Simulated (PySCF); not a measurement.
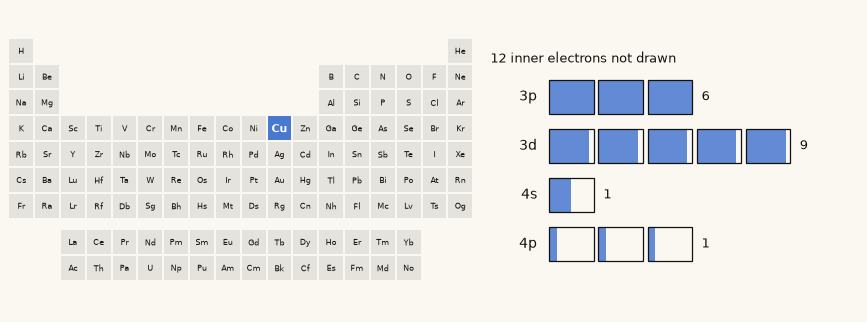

*Left, the place of copper in the periodic table; right, the outer shells of the nominal configuration: a box for each of the 2l + 1 orbitals, shaded by the share of the shell that is filled, with the electron count at the right.*

Atomic calculation for Cu

System: Cu, configuration 1s2 2s2 2p6 3s2 3p6 3d9 4s1 4p1, multiplicity 4.
Method: unrestricted PW91, aug-cc-pwCVTZ-DK plus 1 even-tempered diffuse shell per l, spin-free X2C-1e, Gaussian nucleus (PySCF).

## Results in brief

- outcome: converged
- total energy: −1654.7634 hartree
- ⟨S²⟩: 3.751
- ⟨L²⟩: 8.02
- SCF iterations: 7
- hardware: 1 CPU thread, shared host
- CPU time: 3.2 s (integrals apart)

## Remarks

This is not the ground configuration of the species. ⟨L²⟩ departs from that of the intended term, so the determinant mixes terms.

## The input
```python
from pyscf import gto, scf, dft, mp, cc
import basis_set_exchange as bse
mol = gto.M(atom="Cu 0 0 0", charge=0, spin=3, symmetry="D2h",
            basis=gto.basis.parse(bse.get_basis("aug-cc-pwCVTZ-DK", elements=["Cu"], fmt="nwchem", augment_diffuse=1)),
            nucmod="G")
mf = dft.UKS(mol, xc="PW91,PW91").sfx2c1e()
mf.irrep_nelec = {'Ag': (6, 4), 'B1g': (1, 1), 'B2g': (1, 1), 'B3g': (1, 1), 'B1u': (3, 2), 'B2u': (2, 2), 'B3u': (2, 2)}
mf.kernel()
```

The script is an equivalent of what the driver set up; the driver started from orbitals of its own, so the log can be shorter than this script's would be, and it computed the properties (radii, ⟨L²⟩, response) afterwards. It held the occupations shell by shell, which the script's counts by irreducible representation don't always enforce.

## Output (extracts)
```
damping factor = 0
level_shift factor = 0
DIIS = <class 'pyscf.scf.diis.CDIIS'>
diis_start_cycle = 1
diis_space = 10
diis_damp = 0
SCF conv_tol = 1e-09
SCF conv_tol_grad = None
number electrons alpha = 16  beta = 13
XC functionals = PW91,PW91
    J. P. Perdew. In P. Ziesche and H. Eschrig, editors, Proceedings of the 75. WE-Heraeus-Seminar and 21st Annual International Symposium on Electronic Structure of Solids, 11. Berlin, 1991. Akademie Verlag.
    J. P. Perdew, J. A. Chevary, S. H. Vosko, K. A. Jackson, M. R. Pederson, D. J. Singh, and C. Fiolhais.,  Phys. Rev. B 46, 6671 (1992)
    J. P. Perdew, J. A. Chevary, S. H. Vosko, K. A. Jackson, M. R. Pederson, D. J. Singh, and C. Fiolhais.,  Phys. Rev. B 48, 4978 (1993)
    J. P. Perdew. In P. Ziesche and H. Eschrig, editors, Proceedings of the 75. WE-Heraeus-Seminar and 21st Annual International Symposium on Electronic Structure of Solids, 11. Berlin, 1991. Akademie Verlag.
    J. P. Perdew, J. A. Chevary, S. H. Vosko, K. A. Jackson, M. R. Pederson, D. J. Singh, and C. Fiolhais.,  Phys. Rev. B 46, 6671 (1992)
    J. P. Perdew, J. A. Chevary, S. H. Vosko, K. A. Jackson, M. R. Pederson, D. J. Singh, and C. Fiolhais.,  Phys. Rev. B 48, 4978 (1993)
cycle= 1 E= -1654.74969379807  delta_E= -0.0226  |g|= 0.283  |ddm|= 0.49
cycle= 2 E= -1654.70194522894  delta_E= 0.0477  |g|= 0.694  |ddm|= 0.468
cycle= 3 E= -1654.76269446663  delta_E= -0.0607  |g|= 0.0637  |ddm|= 0.209
cycle= 4 E= -1654.7634047001  delta_E= -0.00071  |g|= 0.00216  |ddm|= 0.0308
cycle= 5 E= -1654.76340585096  delta_E= -1.15e-06  |g|= 0.000378  |ddm|= 0.00432
cycle= 6 E= -1654.76340589328  delta_E= -4.23e-08  |g|= 6.45e-05  |ddm|= 0.00102
cycle= 7 E= -1654.76340589404  delta_E= -7.64e-10  |g|= 1.59e-06  |ddm|= 0.000222
converged SCF energy = -1654.76340589404  <S^2> = 3.7507462  2S+1 = 4.0003731
```

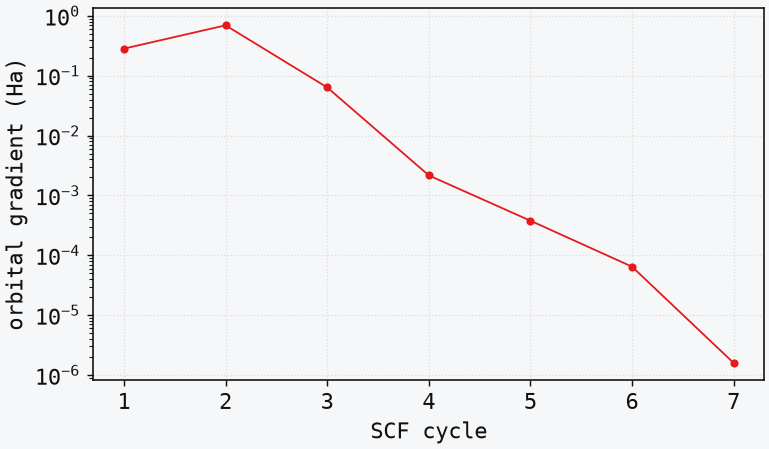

*Convergence: orbital gradient against the SCF cycle.*

The residual comes down, with one marked jump up, by a factor of about 2, at step 2. It goes from 0.28 to 1.6×10⁻⁶ in 7 steps.

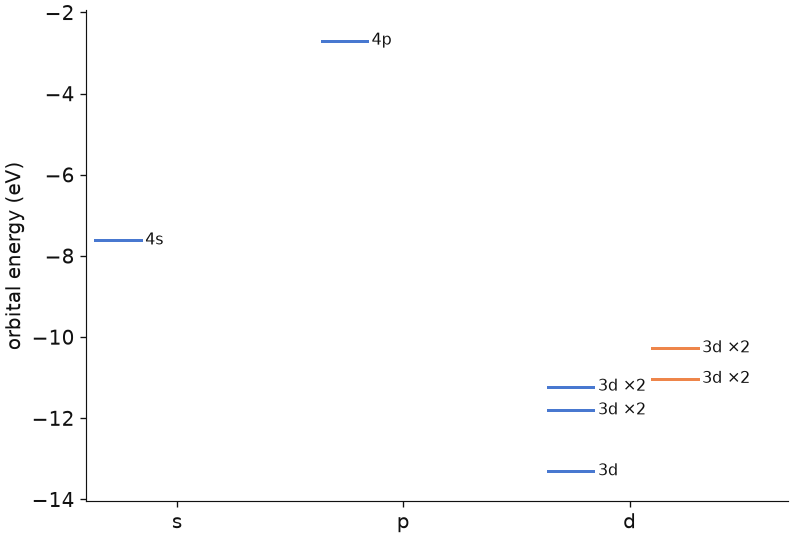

*Orbital energies of the mean field, from the top down to −13.3 eV, by angular momentum, α spin at the left of each column and β at the right; ×n counts the orbitals under one label. Empty levels that the record names by l alone aren't drawn.*

The highest filled orbital is 4p α at −2.69 eV, the lowest empty one d β at −9.97 eV.
